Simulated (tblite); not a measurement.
**Run report: C3H7ClF3GaS, saddle-point search**

The run: saddle-point search of C3H7ClF3GaS, SMILES C[S@+](CC(F)(F)F)[GaH2-][Cl]. Method and program: GFN2-xTB saddle search (eigenvector following) and harmonic vibrations, gas phase (tblite 0.8.0).

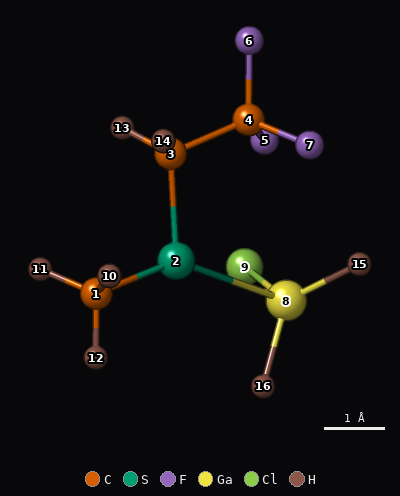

Fig. 1: The starting structure (ball-and-stick view, seen at an oblique angle; atoms are numbered from 1 in the order of the input). Sticks mark near contacts.

**The input**
```
{"job": {"xc": "GFN2-xTB", "basis": "xTB", "kind": "saddle"}, "charge": 0, "multiplicity": 1}
C     -1.081457    -1.905110    -1.197705
S     -0.568897    -0.316111    -0.472354
C      0.815756    -0.877385     0.585901
C      1.633249     0.352143     0.911224
F      0.881025     1.319808     1.476355
F      2.622816     0.086362     1.768997
F      2.187953     0.894474    -0.174245
Ga    -1.078681     2.340590    -0.169821
Cl    -1.938059     2.648567     1.693310
H     -0.252148    -2.322077    -1.759973
H     -1.414688    -2.580629    -0.416716
H     -1.902805    -1.666581    -1.864825
H      0.444007    -1.319420     1.511142
H      1.436946    -1.584557     0.036203
H      0.307107     2.873624    -0.596920
H     -2.092121     2.056302    -1.330571
```

The first line tells a small driver script what to run in tblite; the rest is the geometry in Å.

Run on 1 CPU thread, shared host.

Launched with:
```bash
OMP_NUM_THREADS=1 python <driver script> task.json out
```

**The program's output**
```
step      E/eV     max force
  0    -904.86674   0.0281
  1    -904.86822   0.0611
  2    -904.86710   0.0202
  3    -904.86803   0.0349
  4    -904.86931   0.0386
  5    -904.87087   0.0440
  6    -904.87283   0.0132
  7    -904.87616   0.0269
  8    -904.88092   0.0308
  9    -904.88763   0.0335
 10    -904.89693   0.0651
 11    -904.89110   0.0313
 12    -904.89660   0.0341
 13    -904.90299   0.0417
 14    -904.90568   0.0800
 15    -904.90364   0.0392
 16    -904.90566   0.0386
 17    -904.90917   0.0375
 18    -904.91597   0.0499
 19    -904.92147   0.0652
 20    -904.92856   0.0668
 21    -904.93560   0.0535
 22    -904.94930   0.0714
 23    -904.96031   0.1009
 24    -904.97200   0.1196
 25    -904.98595   0.0733
 26    -905.00512   0.0741
 27    -905.02214   0.0816
 28    -905.03641   0.0866
 29    -905.05109   0.0886
 30    -905.06636   0.0970
 31    -905.08408   0.0801
 32    -905.10357   0.0887
 33    -905.12242   0.1054
 34    -905.13929   0.1193
 35    -905.15466   0.1322
 36    -905.16575   0.1214
 37    -905.17215   0.1494
 38    -905.17739   0.1499
 39    -905.17942   0.1471
 40    -905.18311   0.1446
 41    -905.18434   0.0663
 42    -905.18409   0.0879
 43    -905.18489   0.0731
 44    -905.18518   0.0342
 45    -905.18540   0.0314
 46    -905.18566   0.0332
 47    -905.18574   0.0014
lowest wavenumbers (cm-1): -41.5 25.7 84.8 101.4 108.6 120.6
```

**Trajectory as extended XYZ (Å, eV, eV/Å), 12 frames, from step=0 to step=47**
```
16
Properties=species:S:1:pos:R:3:forces:R:3 step=0 energy=-904.86674
C    -1.0815   -1.9051   -1.1977    0.0010  -0.0110   0.0090
S    -0.5689   -0.3161   -0.4724    0.0160   0.0020  -0.0220
C     0.8158   -0.8774    0.5859    0.0080   0.0240  -0.0090
C     1.6332    0.3521    0.9112   -0.0210  -0.0180  -0.0050
F     0.8810    1.3198    1.4764   -0.0040   0.0050   0.0090
F     2.6228    0.0864    1.7690    0.0100  -0.0020   0.0080
F     2.1880    0.8945   -0.1742    0.0040   0.0140  -0.0040
Ga   -1.0787    2.3406   -0.1698    0.0020  -0.0020   0.0030
Cl   -1.9381    2.6486    1.6933    0.0010  -0.0040   0.0010
H    -0.2521   -2.3221   -1.7600   -0.0100  -0.0140  -0.0040
H    -1.4147   -2.5806   -0.4167    0.0040   0.0100   0.0060
H    -1.9028   -1.6666   -1.8648   -0.0120  -0.0080  -0.0010
H     0.4440   -1.3194    1.5111   -0.0140   0.0020  -0.0030
H     1.4369   -1.5846    0.0362    0.0060  -0.0010   0.0000
H     0.3071    2.8736   -0.5969    0.0020   0.0040   0.0100
H    -2.0921    2.0563   -1.3306    0.0060   0.0010   0.0000
16
Properties=species:S:1:pos:R:3:forces:R:3 step=4 energy=-904.86931
C    -1.0882   -1.9422   -1.1834    0.0050   0.0190   0.0110
S    -0.6215   -0.3476   -0.4373   -0.0020   0.0010  -0.0040
C     0.8034   -0.8823    0.5788    0.0000   0.0040  -0.0010
C     1.5994    0.3600    0.9021    0.0090   0.0060   0.0020
F     0.8462    1.2975    1.5149    0.0100  -0.0050  -0.0030
F     2.6275    0.1023    1.7171   -0.0150   0.0070  -0.0160
F     2.1000    0.9408   -0.1920   -0.0090  -0.0040   0.0140
Ga   -1.0164    2.3732   -0.1725    0.0070   0.0080   0.0050
Cl   -1.9614    2.6345    1.6592    0.0040  -0.0060  -0.0160
H    -0.2676   -2.3136   -1.7868    0.0270  -0.0110  -0.0190
H    -1.3585   -2.6437   -0.4027   -0.0080  -0.0230   0.0300
H    -1.9468   -1.7309   -1.8104   -0.0260   0.0090  -0.0150
H     0.4626   -1.3450    1.5060   -0.0020  -0.0010   0.0040
H     1.4297   -1.5671    0.0071    0.0040  -0.0050  -0.0040
H     0.3679    2.9673   -0.5202   -0.0150   0.0000   0.0090
H    -1.9762    2.0969   -1.3799    0.0110   0.0020   0.0030
16
Properties=species:S:1:pos:R:3:forces:R:3 step=8 energy=-904.88092
C    -1.1107   -1.9967   -1.1526    0.0010  -0.0040   0.0070
S    -0.6220   -0.3750   -0.4841   -0.0040  -0.0170  -0.0080
C     0.7952   -0.8824    0.5546    0.0030   0.0030  -0.0050
C     1.5690    0.3749    0.8695    0.0070   0.0110  -0.0010
F     0.8250    1.2730    1.5493    0.0140  -0.0130  -0.0080
F     2.6502    0.1316    1.6159   -0.0170   0.0110  -0.0220
F     1.9845    1.0036   -0.2367   -0.0190  -0.0040   0.0200
Ga   -0.9343    2.4156   -0.1527    0.0130   0.0160   0.0110
Cl   -2.0346    2.5149    1.6110    0.0090  -0.0090  -0.0280
H    -0.3015   -2.3982   -1.7548   -0.0070  -0.0040   0.0090
H    -1.3720   -2.6646   -0.3384    0.0000   0.0050  -0.0030
H    -1.9791   -1.8050   -1.7739   -0.0010  -0.0060   0.0040
H     0.4515   -1.3390    1.4840   -0.0010   0.0000  -0.0020
H     1.4377   -1.5651   -0.0026   -0.0010   0.0010   0.0000
H     0.4114    3.1589   -0.3369   -0.0240   0.0030   0.0190
H    -1.7703    2.1535   -1.4516    0.0260   0.0050   0.0060
16
Properties=species:S:1:pos:R:3:forces:R:3 step=12 energy=-904.89660
C    -1.1263   -2.0268   -1.1331   -0.0010  -0.0080   0.0080
S    -0.5917   -0.3855   -0.5565    0.0020  -0.0140  -0.0150
C     0.7954   -0.8776    0.5285    0.0010   0.0020  -0.0080
C     1.5543    0.3862    0.8504   -0.0030   0.0060  -0.0040
F     0.8152    1.2561    1.5707    0.0010  -0.0090   0.0020
F     2.6608    0.1491    1.5593   -0.0030   0.0080  -0.0170
F     1.9240    1.0497   -0.2531   -0.0190   0.0090   0.0030
Ga   -0.8903    2.4337   -0.1332    0.0140   0.0090   0.0070
Cl   -2.0695    2.4387    1.5817   -0.0040  -0.0150  -0.0140
H    -0.3302   -2.4764   -1.7185   -0.0100  -0.0140   0.0130
H    -1.3986   -2.6473   -0.2859   -0.0030   0.0070   0.0050
H    -1.9931   -1.8453   -1.7597   -0.0030  -0.0100   0.0050
H     0.4279   -1.3252    1.4533   -0.0030   0.0010  -0.0080
H     1.4555   -1.5645   -0.0028    0.0040   0.0020  -0.0010
H     0.4170    3.2565   -0.2237   -0.0060   0.0200   0.0270
H    -1.6503    2.1788   -1.4775    0.0330   0.0060  -0.0030
16
Properties=species:S:1:pos:R:3:forces:R:3 step=17 energy=-904.90917
C    -1.1376   -2.0300   -1.1182    0.0020  -0.0040   0.0110
S    -0.5279   -0.3795   -0.6507    0.0140  -0.0250  -0.0210
C     0.8073   -0.8702    0.4982    0.0020   0.0020  -0.0100
C     1.5567    0.3925    0.8456   -0.0030   0.0030  -0.0040
F     0.8092    1.2438    1.5788   -0.0030  -0.0070   0.0060
F     2.6619    0.1505    1.5542    0.0030   0.0050  -0.0130
F     1.9254    1.0790   -0.2441   -0.0150   0.0140   0.0000
Ga   -0.8852    2.4255   -0.1238    0.0110   0.0000   0.0040
Cl   -2.0891    2.3785    1.5734   -0.0100  -0.0270  -0.0130
H    -0.3643   -2.5436   -1.6820   -0.0230  -0.0140   0.0240
H    -1.4240   -2.5895   -0.2338   -0.0050   0.0230   0.0050
H    -2.0029   -1.8542   -1.7482   -0.0040  -0.0060   0.0060
H     0.3970   -1.3097    1.4092   -0.0030   0.0050  -0.0180
H     1.4865   -1.5645    0.0012    0.0060   0.0040   0.0010
H     0.4065    3.2757   -0.1739   -0.0020   0.0210   0.0310
H    -1.6196    2.1958   -1.4861    0.0320   0.0070  -0.0080
16
Properties=species:S:1:pos:R:3:forces:R:3 step=21 energy=-904.93560
C    -1.1610   -2.0019   -1.0871    0.0060   0.0010   0.0150
S    -0.4088   -0.3702   -0.7885    0.0160  -0.0300  -0.0230
C     0.8472   -0.8624    0.4455    0.0090   0.0050  -0.0050
C     1.5726    0.3982    0.8483    0.0020   0.0030  -0.0030
F     0.7953    1.2173    1.5866    0.0040  -0.0090   0.0020
F     2.6616    0.1480    1.5788    0.0040   0.0050  -0.0120
F     1.9610    1.1199   -0.2110   -0.0090   0.0100   0.0050
Ga   -0.8995    2.3807   -0.1277    0.0050  -0.0110  -0.0030
Cl   -2.1239    2.2642    1.5529   -0.0140  -0.0480  -0.0190
H    -0.4325   -2.6303   -1.5928   -0.0390   0.0000   0.0360
H    -1.4871   -2.4472   -0.1526   -0.0060   0.0430  -0.0040
H    -2.0120   -1.8247   -1.7359   -0.0040   0.0070   0.0080
H     0.3741   -1.3033    1.3248    0.0000   0.0070  -0.0190
H     1.5571   -1.5579   -0.0055    0.0090   0.0040   0.0040
H     0.3772    3.2555   -0.1294   -0.0090   0.0090   0.0290
H    -1.6212    2.2141   -1.5063    0.0240   0.0050  -0.0120
16
Properties=species:S:1:pos:R:3:forces:R:3 step=25 energy=-904.98595
C    -1.2052   -1.9465   -1.0361    0.0210   0.0000   0.0190
S    -0.2937   -0.3757   -0.8980   -0.0060  -0.0380  -0.0310
C     0.9041   -0.8601    0.3946    0.0200   0.0170   0.0050
C     1.5917    0.4069    0.8448    0.0000   0.0060  -0.0040
F     0.7880    1.1773    1.6055    0.0180  -0.0190  -0.0100
F     2.6845    0.1638    1.5713    0.0040   0.0060  -0.0120
F     1.9634    1.1749   -0.1894   -0.0150  -0.0010   0.0140
Ga   -0.8969    2.3079   -0.1468    0.0070  -0.0090   0.0030
Cl   -2.1846    2.0442    1.4736   -0.0070  -0.0610  -0.0340
H    -0.5287   -2.6982   -1.4359   -0.0570   0.0190   0.0420
H    -1.6058   -2.2468   -0.0723    0.0090   0.0620  -0.0230
H    -2.0123   -1.7646   -1.7379   -0.0050   0.0140   0.0130
H     0.3896   -1.3130    1.2433    0.0020   0.0060  -0.0050
H     1.6447   -1.5445   -0.0230    0.0130   0.0020   0.0080
H     0.3265    3.2515   -0.0340   -0.0270  -0.0060   0.0280
H    -1.5653    2.2226   -1.5597    0.0240   0.0030  -0.0120
16
Properties=species:S:1:pos:R:3:forces:R:3 step=29 energy=-905.05109
C    -1.2414   -1.8881   -1.0039   -0.0020  -0.0070   0.0230
S    -0.1895   -0.4048   -0.9953    0.0280  -0.0520   0.0110
C     0.9214   -0.8468    0.3901    0.0160  -0.0190  -0.0030
C     1.6108    0.4271    0.8211    0.0250   0.0090   0.0110
F     0.8383    1.1712    1.6355    0.0290  -0.0210  -0.0200
F     2.7486    0.1959    1.4805   -0.0390   0.0210  -0.0400
F     1.9098    1.2195   -0.2233   -0.0140  -0.0040   0.0390
Ga   -0.8617    2.2196   -0.1648    0.0030   0.0030   0.0300
Cl   -2.2158    1.7004    1.3483    0.0280  -0.0480  -0.0690
H    -0.6390   -2.7326   -1.3309   -0.0570   0.0310   0.0440
H    -1.6692   -2.0617   -0.0206    0.0070   0.0570  -0.0340
H    -2.0287   -1.6932   -1.7251    0.0030   0.0080   0.0150
H     0.3461   -1.2454    1.2291    0.0230   0.0180  -0.0500
H     1.6684   -1.5694    0.0520   -0.0220   0.0350   0.0190
H     0.2443    3.2703    0.1257   -0.0550  -0.0310   0.0230
H    -1.4423    2.2381   -1.6184    0.0280   0.0000  -0.0010
16
Properties=species:S:1:pos:R:3:forces:R:3 step=34 energy=-905.13929
C    -1.3084   -1.8245   -0.9306    0.0380  -0.0050   0.0150
S    -0.0728   -0.5008   -1.1037   -0.0510  -0.0960  -0.0020
C     0.9760   -0.8486    0.3546    0.0170   0.0130  -0.0070
C     1.6072    0.4572    0.7877   -0.0010   0.0040  -0.0040
F     0.8445    1.1195    1.6767    0.0140  -0.0230  -0.0160
F     2.7996    0.2874    1.3582   -0.0120   0.0100  -0.0100
F     1.7845    1.3145   -0.2410   -0.0130  -0.0080   0.0180
Ga   -0.7885    2.1375   -0.1831   -0.0080   0.0150   0.0200
Cl   -2.2561    1.3088    1.0740    0.0330  -0.0100  -0.0520
H    -0.8502   -2.7715   -1.2107   -0.0570   0.0780   0.0700
H    -1.6969   -1.8473    0.0843    0.0200   0.0430  -0.0510
H    -2.1085   -1.5785   -1.6226    0.0300   0.0040   0.0020
H     0.3609   -1.2322    1.1705    0.0150  -0.0040  -0.0140
H     1.7594   -1.5625    0.0927    0.0010   0.0150  -0.0040
H     0.0645    3.3010    0.4012   -0.0560  -0.0410   0.0030
H    -1.1152    2.2400   -1.7084    0.0320   0.0050   0.0320
16
Properties=species:S:1:pos:R:3:forces:R:3 step=38 energy=-905.17739
C    -1.3463   -1.6548   -0.8711   -0.0320  -0.0460   0.0470
S     0.0406   -0.5209   -1.1507   -0.0180  -0.0270  -0.0010
C     1.0815   -0.8749    0.3126    0.0160   0.0010   0.0310
C     1.6414    0.4407    0.8143    0.0070   0.0000   0.0190
F     0.8041    1.0476    1.6760    0.0330  -0.0280  -0.0420
F     2.8070    0.2968    1.4471   -0.0560   0.0040  -0.0250
F     1.8439    1.3269   -0.1825   -0.0080  -0.0150   0.0400
Ga   -0.8402    1.9790   -0.2532   -0.0090   0.0090  -0.0180
Cl   -2.2959    1.0912    0.9808   -0.0080   0.0060   0.0000
H    -0.9979   -2.6784   -1.0021   -0.0580   0.1050   0.0340
H    -1.7774   -1.4883    0.1172    0.0560  -0.0040  -0.1390
H    -2.0805   -1.4054   -1.6356    0.0490  -0.0400   0.0590
H     0.4748   -1.3272    1.0992    0.0300   0.0090  -0.0320
H     1.9050   -1.5351    0.0317   -0.0150   0.0270   0.0000
H    -0.0506    3.1506    0.3797    0.0020   0.0030   0.0040
H    -1.2095    2.1522   -1.7635    0.0110  -0.0030   0.0250
16
Properties=species:S:1:pos:R:3:forces:R:3 step=42 energy=-905.18409
C    -1.3491   -1.5702   -0.8230    0.0060  -0.0050   0.0060
S     0.0644   -0.4846   -1.1526   -0.0030  -0.0110   0.0000
C     1.1605   -0.8958    0.2566    0.0130   0.0010   0.0200
C     1.6438    0.4044    0.8634    0.0260   0.0110   0.0180
F     0.7083    0.9695    1.6494    0.0450  -0.0140  -0.0410
F     2.7358    0.2450    1.6160   -0.0730   0.0100  -0.0480
F     1.9409    1.3184   -0.0779   -0.0100  -0.0320   0.0570
Ga   -0.9034    1.9296   -0.3126   -0.0170   0.0240   0.0060
Cl   -2.3637    1.1457    0.9882    0.0180   0.0110  -0.0150
H    -1.0256   -2.6040   -0.8976   -0.0040   0.0080   0.0030
H    -1.7816   -1.3414    0.1484    0.0040  -0.0020  -0.0070
H    -2.0733   -1.3486   -1.6029   -0.0010  -0.0010   0.0010
H     0.6113   -1.4635    1.0082    0.0170   0.0140  -0.0250
H     2.0209   -1.4623   -0.1058   -0.0200   0.0190   0.0090
H    -0.0152    3.0692    0.2426   -0.0180  -0.0260  -0.0170
H    -1.3738    2.0886   -1.8005    0.0190  -0.0060   0.0330
16
Properties=species:S:1:pos:R:3:forces:R:3 step=47 energy=-905.18574
C    -1.3488   -1.5348   -0.7794    0.0010   0.0010   0.0000
S     0.0703   -0.4722   -1.1567   -0.0010   0.0000   0.0000
C     1.2074   -0.9021    0.2138    0.0000   0.0000   0.0010
C     1.6329    0.3818    0.8913    0.0000   0.0000   0.0000
F     0.6385    0.9173    1.6232    0.0000   0.0000  -0.0010
F     2.6664    0.2043    1.7164    0.0000   0.0000   0.0000
F     1.9891    1.3213    0.0027    0.0000   0.0000   0.0010
Ga   -0.9363    1.9180   -0.3502    0.0000   0.0000   0.0000
Cl   -2.4126    1.1998    0.9629    0.0000   0.0000   0.0000
H    -1.0515   -2.5731   -0.8890    0.0000  -0.0010   0.0000
H    -1.7307   -1.3180    0.2155    0.0000   0.0000   0.0010
H    -2.1060   -1.2832   -1.5183   -0.0010   0.0000  -0.0010
H     0.7034   -1.5443    0.9344    0.0000  -0.0010   0.0000
H     2.0909   -1.3956   -0.1940    0.0000   0.0010   0.0000
H     0.0004    3.0313    0.1634    0.0000   0.0000   0.0000
H    -1.4136    2.0494   -1.8360    0.0000   0.0000   0.0000
```

**Summary**

```tsv
quantity	value
outcome	converged
total energy	−905.1857 eV
point group	C1
wall time	9.8 s
peak memory	0.2 GiB
```

Hardware used: one thread of Arm Neoverse V2. The machine was shared with other jobs.
